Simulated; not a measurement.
# HfNH₅Cl₂O₂: molecular dynamics (part 1 of 4)

HfNH₅Cl₂O₂, computed with RKS B3LYP/def2-SVP.

It belongs to a series of runs on one base structure; here: dynamics from the highest image of the converged band. Figures and captions count atoms from 1; the log counts them from 0 in places.

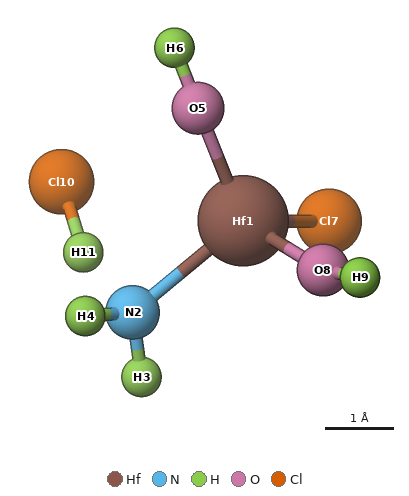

The structure as given in the input (ball-and-stick view, seen at a tilt; atoms are numbered from 1 in the order of the input). Sticks mark near contacts.

Input file
```yaml
crystal:
  periodic: [false, false, false]
  atoms:
    - { symbol: Hf, position_ang: [-0.132021, -0.083935, 0.15248] }
    - { symbol: "N", position_ang: [0.002279, 0.230241, 2.245744] }
    - { symbol: H, position_ang: [-0.834895, 0.423359, 2.801363] }
    - { symbol: H, position_ang: [0.619509, -0.341737, 2.826583] }
    - { symbol: O, position_ang: [1.641683, -0.40265, -0.504964] }
    - { symbol: H, position_ang: [2.512586, -0.277641, -0.887633] }
    - { symbol: Cl, position_ang: [-1.492499, 1.585175, -0.878435] }
    - { symbol: O, position_ang: [-1.105322, -1.722542, -0.06391] }
    - { symbol: H, position_ang: [-1.356173, -2.614221, -0.310494] }
    - { symbol: Cl, position_ang: [1.556489, 2.629797, 1.470978] }
    - { symbol: H, position_ang: [0.831164, 1.587552, 2.047388] }
basis:
  gaussian: { orbitals: def2-SVP }
hamiltonian:
  xc: b3lyp
md:
  timestep: 0.5
  n_steps: 200
  ensemble: nve
  temperature: 300.0
  initial_velocities: maxwell_boltzmann
  seed: 11498
```

Run on 4 threads of AMD EPYC (Zen 5), 32 GiB of memory available, shared host.

Launch command:
```bash
dft run input.yaml --threads 4 --pin off --max-ram 5120MiB --backend cpu --events-out ev --progress --plain --runs-dir out
```

The program's output
```
Engine: dft, x86_64-unknown-linux-gnu
Functional definition: B3LYP
  parameter a0 = 0.2
  parameter ax = 0.72
  parameter ac = 0.81
  exchange = (1 - a0 - ax)*slater_x + ax*b88_x + a0*exact_x
  correlation = (1 - ac)*vwn_rpa_c + ac*lyp_c
1395 factors; integrals over basis functions are off by at most 2.6e-4 eV
mean field evaluation 1: about -31997.5294 eV, gradient 9.5e1 eV
mean field evaluation 2: about -31922.3305 eV, gradient 2.1e2 eV
mean field evaluation 4: about -32013.5516 eV, gradient 1.5e1 eV
mean field evaluation 8: about -32014.0223 eV, gradient 5.7e-1 eV
mean field evaluation 16: about -32014.0232 eV, gradient 6.1e-5 eV
mean field -32014.02320283 eV, -1176.4936528195 hartree, gradient 6.1e-5 eV, S^2 0.000000; 0 other end points of the search recorded, 0 dependent functions left out
the calculation of the forces begins
reference -32014.02356323 eV, -1176.4936660641 hartree; 37, 37 occupied and 98, 98 virtual orbitals, 1395 factors
md step     0: t =     0.00 fs  T =   300.0 K  F+E_penalty+E_count = -32014.02320283 eV  E_kin = 0.349002 eV  conserved = -32013.67420083 eV  (29 SCF iters)
these checks for a lower state are left out or cut short: starts, cluster_reference, orbital_swaps, neighbouring_geometries, increment
1395 factors; integrals over basis functions are off by at most 2.6e-4 eV
mean field -32014.01521691 eV, -1176.4933593427 hartree, gradient 9.9e-6 eV, S^2 0.000000; 0 other end points of the search recorded, 0 dependent functions left out
the calculation of the forces begins
reference -32014.01557707 eV, -1176.4933725783 hartree; 37, 37 occupied and 98, 98 virtual orbitals, 1395 factors
md step     1: t =     0.50 fs  T =   293.3 K  F+E_penalty+E_count = -32014.01521691 eV  E_kin = 0.341229 eV  conserved = -32013.67398760 eV  (34 SCF iters)
[... from here on the SCF iterations and repeated set-up lines of each step are left out, up to the last step ...]
md step     2: t =     1.00 fs  T =   276.1 K  F+E_penalty+E_count = -32013.99461871 eV  E_kin = 0.321253 eV  conserved = -32013.67336555 eV  (34 SCF iters)
md step     3: t =     1.50 fs  T =   256.5 K  F+E_penalty+E_count = -32013.97102150 eV  E_kin = 0.298364 eV  conserved = -32013.67265706 eV  (34 SCF iters)
md step     4: t =     2.00 fs  T =   243.2 K  F+E_penalty+E_count = -32013.95522006 eV  E_kin = 0.282929 eV  conserved = -32013.67229063 eV  (33 SCF iters)
md step     5: t =     2.50 fs  T =   240.9 K  F+E_penalty+E_count = -32013.95278032 eV  E_kin = 0.280295 eV  conserved = -32013.67248571 eV  (34 SCF iters)
md step     6: t =     3.00 fs  T =   247.3 K  F+E_penalty+E_count = -32013.96078670 eV  E_kin = 0.287708 eV  conserved = -32013.67307845 eV  (33 SCF iters)
md step     7: t =     3.50 fs  T =   254.9 K  F+E_penalty+E_count = -32013.97024522 eV  E_kin = 0.296575 eV  conserved = -32013.67367039 eV  (34 SCF iters)
md step     8: t =     4.00 fs  T =   256.2 K  F+E_penalty+E_count = -32013.97203109 eV  E_kin = 0.298099 eV  conserved = -32013.67393176 eV  (34 SCF iters)
md step     9: t =     4.50 fs  T =   247.7 K  F+E_penalty+E_count = -32013.96196761 eV  E_kin = 0.288192 eV  conserved = -32013.67377542 eV  (34 SCF iters)
md step    10: t =     5.00 fs  T =   231.2 K  F+E_penalty+E_count = -32013.94232790 eV  E_kin = 0.269000 eV  conserved = -32013.67332790 eV  (34 SCF iters)
md step    11: t =     5.50 fs  T =   212.5 K  F+E_penalty+E_count = -32013.92000832 eV  E_kin = 0.247200 eV  conserved = -32013.67280880 eV  (34 SCF iters)
md step    12: t =     6.00 fs  T =   198.3 K  F+E_penalty+E_count = -32013.90312438 eV  E_kin = 0.230696 eV  conserved = -32013.67242810 eV  (34 SCF iters)
md step    13: t =     6.50 fs  T =   193.7 K  F+E_penalty+E_count = -32013.89765988 eV  E_kin = 0.225331 eV  conserved = -32013.67232872 eV  (34 SCF iters)
md step    14: t =     7.00 fs  T =   200.0 K  F+E_penalty+E_count = -32013.90516726 eV  E_kin = 0.232612 eV  conserved = -32013.67255477 eV  (33 SCF iters)
md step    15: t =     7.50 fs  T =   214.1 K  F+E_penalty+E_count = -32013.92208360 eV  E_kin = 0.249052 eV  conserved = -32013.67303175 eV  (33 SCF iters)
md step    16: t =     8.00 fs  T =   229.9 K  F+E_penalty+E_count = -32013.94096440 eV  E_kin = 0.267394 eV  conserved = -32013.67357049 eV  (34 SCF iters)
md step    17: t =     8.50 fs  T =   240.3 K  F+E_penalty+E_count = -32013.95350264 eV  E_kin = 0.279581 eV  conserved = -32013.67392190 eV  (30 SCF iters)
md step    18: t =     9.00 fs  T =   241.1 K  F+E_penalty+E_count = -32013.95439297 eV  E_kin = 0.280498 eV  conserved = -32013.67389506 eV  (34 SCF iters)
md step    19: t =     9.50 fs  T =   232.7 K  F+E_penalty+E_count = -32013.94417917 eV  E_kin = 0.270683 eV  conserved = -32013.67349588 eV  (34 SCF iters)
md step    20: t =    10.00 fs  T =   220.1 K  F+E_penalty+E_count = -32013.92904594 eV  E_kin = 0.256076 eV  conserved = -32013.67297009 eV  (33 SCF iters)
md step    21: t =    10.50 fs  T =   210.1 K  F+E_penalty+E_count = -32013.91704696 eV  E_kin = 0.244391 eV  conserved = -32013.67265576 eV  (33 SCF iters)
md step    22: t =    11.00 fs  T =   206.6 K  F+E_penalty+E_count = -32013.91303006 eV  E_kin = 0.240298 eV  conserved = -32013.67273212 eV  (34 SCF iters)
md step    23: t =    11.50 fs  T =   208.7 K  F+E_penalty+E_count = -32013.91592166 eV  E_kin = 0.242820 eV  conserved = -32013.67310182 eV  (34 SCF iters)
md step    24: t =    12.00 fs  T =   212.0 K  F+E_penalty+E_count = -32013.92011659 eV  E_kin = 0.246614 eV  conserved = -32013.67350304 eV  (34 SCF iters)
md step    25: t =    12.50 fs  T =   211.2 K  F+E_penalty+E_count = -32013.91940063 eV  E_kin = 0.245693 eV  conserved = -32013.67370787 eV  (34 SCF iters)
md step    26: t =    13.00 fs  T =   203.6 K  F+E_penalty+E_count = -32013.91048262 eV  E_kin = 0.236848 eV  conserved = -32013.67363468 eV  (34 SCF iters)
md step    27: t =    13.50 fs  T =   190.0 K  F+E_penalty+E_count = -32013.89435257 eV  E_kin = 0.221008 eV  conserved = -32013.67334482 eV  (34 SCF iters)
md step    28: t =    14.00 fs  T =   174.0 K  F+E_penalty+E_count = -32013.87541146 eV  E_kin = 0.202433 eV  conserved = -32013.67297860 eV  (34 SCF iters)
md step    29: t =    14.50 fs  T =   160.4 K  F+E_penalty+E_count = -32013.85930373 eV  E_kin = 0.186616 eV  conserved = -32013.67268737 eV  (34 SCF iters)
md step    30: t =    15.00 fs  T =   153.0 K  F+E_penalty+E_count = -32013.85053540 eV  E_kin = 0.177954 eV  conserved = -32013.67258188 eV  (33 SCF iters)
md step    31: t =    15.50 fs  T =   153.0 K  F+E_penalty+E_count = -32013.85072198 eV  E_kin = 0.178022 eV  conserved = -32013.67270022 eV  (34 SCF iters)
md step    32: t =    16.00 fs  T =   159.0 K  F+E_penalty+E_count = -32013.85800472 eV  E_kin = 0.185014 eV  conserved = -32013.67299080 eV  (33 SCF iters)
md step    33: t =    16.50 fs  T =   167.3 K  F+E_penalty+E_count = -32013.86790311 eV  E_kin = 0.194587 eV  conserved = -32013.67331639 eV  (34 SCF iters)
md step    34: t =    17.00 fs  T =   173.6 K  F+E_penalty+E_count = -32013.87547646 eV  E_kin = 0.201972 eV  conserved = -32013.67350450 eV  (34 SCF iters)
md step    35: t =    17.50 fs  T =   175.8 K  F+E_penalty+E_count = -32013.87795347 eV  E_kin = 0.204504 eV  conserved = -32013.67344946 eV  (31 SCF iters)
md step    36: t =    18.00 fs  T =   174.5 K  F+E_penalty+E_count = -32013.87625374 eV  E_kin = 0.203041 eV  conserved = -32013.67321278 eV  (33 SCF iters)
md step    37: t =    18.50 fs  T =   172.8 K  F+E_penalty+E_count = -32013.87399102 eV  E_kin = 0.200987 eV  conserved = -32013.67300374 eV  (34 SCF iters)
md step    38: t =    19.00 fs  T =   173.1 K  F+E_penalty+E_count = -32013.87435501 eV  E_kin = 0.201353 eV  conserved = -32013.67300175 eV  (33 SCF iters)
md step    39: t =    19.50 fs  T =   175.6 K  F+E_penalty+E_count = -32013.87747259 eV  E_kin = 0.204287 eV  conserved = -32013.67318517 eV  (34 SCF iters)
md step    40: t =    20.00 fs  T =   178.2 K  F+E_penalty+E_count = -32013.88066866 eV  E_kin = 0.207297 eV  conserved = -32013.67337170 eV  (33 SCF iters)
md step    41: t =    20.50 fs  T =   178.5 K  F+E_penalty+E_count = -32013.88107938 eV  E_kin = 0.207663 eV  conserved = -32013.67341619 eV  (34 SCF iters)
md step    42: t =    21.00 fs  T =   175.8 K  F+E_penalty+E_count = -32013.87784904 eV  E_kin = 0.204527 eV  conserved = -32013.67332154 eV  (34 SCF iters)
md step    43: t =    21.50 fs  T =   171.1 K  F+E_penalty+E_count = -32013.87223117 eV  E_kin = 0.199051 eV  conserved = -32013.67318000 eV  (34 SCF iters)
md step    44: t =    22.00 fs  T =   166.1 K  F+E_penalty+E_count = -32013.86630431 eV  E_kin = 0.193236 eV  conserved = -32013.67306797 eV  (34 SCF iters)
md step    45: t =    22.50 fs  T =   162.3 K  F+E_penalty+E_count = -32013.86178358 eV  E_kin = 0.188771 eV  conserved = -32013.67301303 eV  (34 SCF iters)
md step    46: t =    23.00 fs  T =   160.3 K  F+E_penalty+E_count = -32013.85950331 eV  E_kin = 0.186484 eV  conserved = -32013.67301917 eV  (34 SCF iters)
md step    47: t =    23.50 fs  T =   160.1 K  F+E_penalty+E_count = -32013.85929829 eV  E_kin = 0.186211 eV  conserved = -32013.67308727 eV  (34 SCF iters)
md step    48: t =    24.00 fs  T =   160.6 K  F+E_penalty+E_count = -32013.86001553 eV  E_kin = 0.186811 eV  conserved = -32013.67320467 eV  (34 SCF iters)
md step    49: t =    24.50 fs  T =   160.3 K  F+E_penalty+E_count = -32013.85978838 eV  E_kin = 0.186465 eV  conserved = -32013.67332320 eV  (34 SCF iters)
md step    50: t =    25.00 fs  T =   157.7 K  F+E_penalty+E_count = -32013.85685540 eV  E_kin = 0.183498 eV  conserved = -32013.67335762 eV  (34 SCF iters)
md step    51: t =    25.50 fs  T =   152.7 K  F+E_penalty+E_count = -32013.85087936 eV  E_kin = 0.177649 eV  conserved = -32013.67323080 eV  (34 SCF iters)
md step    52: t =    26.00 fs  T =   147.1 K  F+E_penalty+E_count = -32013.84403279 eV  E_kin = 0.171074 eV  conserved = -32013.67295917 eV  (34 SCF iters)
md step    53: t =    26.50 fs  T =   144.3 K  F+E_penalty+E_count = -32013.84059512 eV  E_kin = 0.167888 eV  conserved = -32013.67270680 eV  (33 SCF iters)
md step    54: t =    27.00 fs  T =   147.6 K  F+E_penalty+E_count = -32013.84439011 eV  E_kin = 0.171687 eV  conserved = -32013.67270285 eV  (29 SCF iters)
md step    55: t =    27.50 fs  T =   156.8 K  F+E_penalty+E_count = -32013.85540861 eV  E_kin = 0.182377 eV  conserved = -32013.67303188 eV  (34 SCF iters)
md step    56: t =    28.00 fs  T =   167.7 K  F+E_penalty+E_count = -32013.86864320 eV  E_kin = 0.195134 eV  conserved = -32013.67350922 eV  (34 SCF iters)
md step    57: t =    28.50 fs  T =   174.5 K  F+E_penalty+E_count = -32013.87686226 eV  E_kin = 0.203051 eV  conserved = -32013.67381087 eV  (34 SCF iters)
md step    58: t =    29.00 fs  T =   173.4 K  F+E_penalty+E_count = -32013.87541912 eV  E_kin = 0.201679 eV  conserved = -32013.67374051 eV  (33 SCF iters)
md step    59: t =    29.50 fs  T =   164.9 K  F+E_penalty+E_count = -32013.86523305 eV  E_kin = 0.191867 eV  conserved = -32013.67336653 eV  (34 SCF iters)
md step    60: t =    30.00 fs  T =   153.8 K  F+E_penalty+E_count = -32013.85187244 eV  E_kin = 0.178938 eV  conserved = -32013.67293439 eV  (34 SCF iters)
md step    61: t =    30.50 fs  T =   145.5 K  F+E_penalty+E_count = -32013.84192439 eV  E_kin = 0.169248 eV  conserved = -32013.67267660 eV  (34 SCF iters)
md step    62: t =    31.00 fs  T =   143.3 K  F+E_penalty+E_count = -32013.83942972 eV  E_kin = 0.166744 eV  conserved = -32013.67268591 eV  (34 SCF iters)
md step    63: t =    31.50 fs  T =   147.4 K  F+E_penalty+E_count = -32013.84433798 eV  E_kin = 0.171422 eV  conserved = -32013.67291570 eV  (34 SCF iters)
md step    64: t =    32.00 fs  T =   154.6 K  F+E_penalty+E_count = -32013.85310307 eV  E_kin = 0.179850 eV  conserved = -32013.67325281 eV  (34 SCF iters)
md step    65: t =    32.50 fs  T =   160.6 K  F+E_penalty+E_count = -32013.86042487 eV  E_kin = 0.186850 eV  conserved = -32013.67357442 eV  (34 SCF iters)
md step    66: t =    33.00 fs  T =   161.2 K  F+E_penalty+E_count = -32013.86126069 eV  E_kin = 0.187499 eV  conserved = -32013.67376218 eV  (34 SCF iters)
md step    67: t =    33.50 fs  T =   153.9 K  F+E_penalty+E_count = -32013.85278028 eV  E_kin = 0.179069 eV  conserved = -32013.67371160 eV  (34 SCF iters)
md step    68: t =    34.00 fs  T =   139.8 K  F+E_penalty+E_count = -32013.83599408 eV  E_kin = 0.162611 eV  conserved = -32013.67338282 eV  (34 SCF iters)
md step    69: t =    34.50 fs  T =   123.2 K  F+E_penalty+E_count = -32013.81623243 eV  E_kin = 0.143351 eV  conserved = -32013.67288110 eV  (33 SCF iters)
md step    70: t =    35.00 fs  T =   110.8 K  F+E_penalty+E_count = -32013.80134729 eV  E_kin = 0.128874 eV  conserved = -32013.67247314 eV  (34 SCF iters)
md step    71: t =    35.50 fs  T =   107.6 K  F+E_penalty+E_count = -32013.79757773 eV  E_kin = 0.125136 eV  conserved = -32013.67244206 eV  (34 SCF iters)
md step    72: t =    36.00 fs  T =   113.9 K  F+E_penalty+E_count = -32013.80532753 eV  E_kin = 0.132473 eV  conserved = -32013.67285462 eV  (29 SCF iters)
md step    73: t =    36.50 fs  T =   124.4 K  F+E_penalty+E_count = -32013.81823350 eV  E_kin = 0.144759 eV  conserved = -32013.67347453 eV  (34 SCF iters)
md step    74: t =    37.00 fs  T =   131.3 K  F+E_penalty+E_count = -32013.82673088 eV  E_kin = 0.152798 eV  conserved = -32013.67393335 eV  (33 SCF iters)
md step    75: t =    37.50 fs  T =   128.6 K  F+E_penalty+E_count = -32013.82364101 eV  E_kin = 0.149657 eV  conserved = -32013.67398354 eV  (34 SCF iters)
md step    76: t =    38.00 fs  T =   115.5 K  F+E_penalty+E_count = -32013.80803499 eV  E_kin = 0.134418 eV  conserved = -32013.67361724 eV  (34 SCF iters)
md step    77: t =    38.50 fs  T =    96.7 K  F+E_penalty+E_count = -32013.78546695 eV  E_kin = 0.112443 eV  conserved = -32013.67302422 eV  (34 SCF iters)
md step    78: t =    39.00 fs  T =    79.6 K  F+E_penalty+E_count = -32013.76508400 eV  E_kin = 0.092604 eV  conserved = -32013.67247996 eV  (34 SCF iters)
md step    79: t =    39.50 fs  T =    71.4 K  F+E_penalty+E_count = -32013.75532880 eV  E_kin = 0.083102 eV  conserved = -32013.67222650 eV  (34 SCF iters)
md step    80: t =    40.00 fs  T =    75.4 K  F+E_penalty+E_count = -32013.76014274 eV  E_kin = 0.087768 eV  conserved = -32013.67237432 eV  (34 SCF iters)
md step    81: t =    40.50 fs  T =    89.7 K  F+E_penalty+E_count = -32013.77722750 eV  E_kin = 0.104369 eV  conserved = -32013.67285810 eV  (34 SCF iters)
md step    82: t =    41.00 fs  T =   108.0 K  F+E_penalty+E_count = -32013.79905682 eV  E_kin = 0.125589 eV  conserved = -32013.67346789 eV  (33 SCF iters)
md step    83: t =    41.50 fs  T =   122.3 K  F+E_penalty+E_count = -32013.81616661 eV  E_kin = 0.142232 eV  conserved = -32013.67393493 eV  (34 SCF iters)
md step    84: t =    42.00 fs  T =   126.7 K  F+E_penalty+E_count = -32013.82137391 eV  E_kin = 0.147337 eV  conserved = -32013.67403662 eV  (34 SCF iters)
md step    85: t =    42.50 fs  T =   119.9 K  F+E_penalty+E_count = -32013.81322733 eV  E_kin = 0.139525 eV  conserved = -32013.67370225 eV  (34 SCF iters)
md step    86: t =    43.00 fs  T =   106.5 K  F+E_penalty+E_count = -32013.79700669 eV  E_kin = 0.123917 eV  conserved = -32013.67308957 eV  (34 SCF iters)
md step    87: t =    43.50 fs  T =    94.2 K  F+E_penalty+E_count = -32013.78218597 eV  E_kin = 0.109639 eV  conserved = -32013.67254670 eV  (33 SCF iters)
md step    88: t =    44.00 fs  T =    90.0 K  F+E_penalty+E_count = -32013.77709584 eV  E_kin = 0.104690 eV  conserved = -32013.67240541 eV  (34 SCF iters)
md step    89: t =    44.50 fs  T =    95.6 K  F+E_penalty+E_count = -32013.78393658 eV  E_kin = 0.111201 eV  conserved = -32013.67273543 eV  (34 SCF iters)
md step    90: t =    45.00 fs  T =   106.9 K  F+E_penalty+E_count = -32013.79771275 eV  E_kin = 0.124411 eV  conserved = -32013.67330183 eV  (30 SCF iters)
md step    91: t =    45.50 fs  T =   116.9 K  F+E_penalty+E_count = -32013.80971254 eV  E_kin = 0.135946 eV  conserved = -32013.67376697 eV  (34 SCF iters)
md step    92: t =    46.00 fs  T =   119.2 K  F+E_penalty+E_count = -32013.81264140 eV  E_kin = 0.138725 eV  conserved = -32013.67391644 eV  (34 SCF iters)
md step    93: t =    46.50 fs  T =   112.0 K  F+E_penalty+E_count = -32013.80404555 eV  E_kin = 0.130320 eV  conserved = -32013.67372581 eV  (33 SCF iters)
md step    94: t =    47.00 fs  T =    97.6 K  F+E_penalty+E_count = -32013.78684827 eV  E_kin = 0.113548 eV  conserved = -32013.67330051 eV  (34 SCF iters)
md step    95: t =    47.50 fs  T =    81.6 K  F+E_penalty+E_count = -32013.76775940 eV  E_kin = 0.094957 eV  conserved = -32013.67280210 eV  (33 SCF iters)
md step    96: t =    48.00 fs  T =    70.7 K  F+E_penalty+E_count = -32013.75466794 eV  E_kin = 0.082256 eV  conserved = -32013.67241208 eV  (34 SCF iters)
md step    97: t =    48.50 fs  T =    70.0 K  F+E_penalty+E_count = -32013.75369689 eV  E_kin = 0.081397 eV  conserved = -32013.67229982 eV  (34 SCF iters)
md step    98: t =    49.00 fs  T =    80.8 K  F+E_penalty+E_count = -32013.76655080 eV  E_kin = 0.093998 eV  conserved = -32013.67255313 eV  (34 SCF iters)
md step    99: t =    49.50 fs  T =    99.8 K  F+E_penalty+E_count = -32013.78925312 eV  E_kin = 0.116158 eV  conserved = -32013.67309519 eV  (34 SCF iters)
md step   100: t =    50.00 fs  T =   120.2 K  F+E_penalty+E_count = -32013.81345305 eV  E_kin = 0.139780 eV  conserved = -32013.67367319 eV  (34 SCF iters)
md step   101: t =    50.50 fs  T =   134.4 K  F+E_penalty+E_count = -32013.83035471 eV  E_kin = 0.156379 eV  conserved = -32013.67397557 eV  (34 SCF iters)
md step   102: t =    51.00 fs  T =   138.9 K  F+E_penalty+E_count = -32013.83542898 eV  E_kin = 0.161599 eV  conserved = -32013.67383021 eV  (34 SCF iters)
md step   103: t =    51.50 fs  T =   135.5 K  F+E_penalty+E_count = -32013.83093088 eV  E_kin = 0.157583 eV  conserved = -32013.67334762 eV  (33 SCF iters)
md step   104: t =    52.00 fs  T =   130.1 K  F+E_penalty+E_count = -32013.82416908 eV  E_kin = 0.151302 eV  conserved = -32013.67286711 eV  (34 SCF iters)
md step   105: t =    52.50 fs  T =   128.7 K  F+E_penalty+E_count = -32013.82241347 eV  E_kin = 0.149709 eV  conserved = -32013.67270490 eV  (34 SCF iters)
```

Run time: the B3LYP/def2-SVP dynamics run behind this (11 atoms in its input) needed 3.8 min of wall time on 4 threads of AMD EPYC 9R45 (Zen 5). The machine was shared, so the time is rough. The program was a development build.
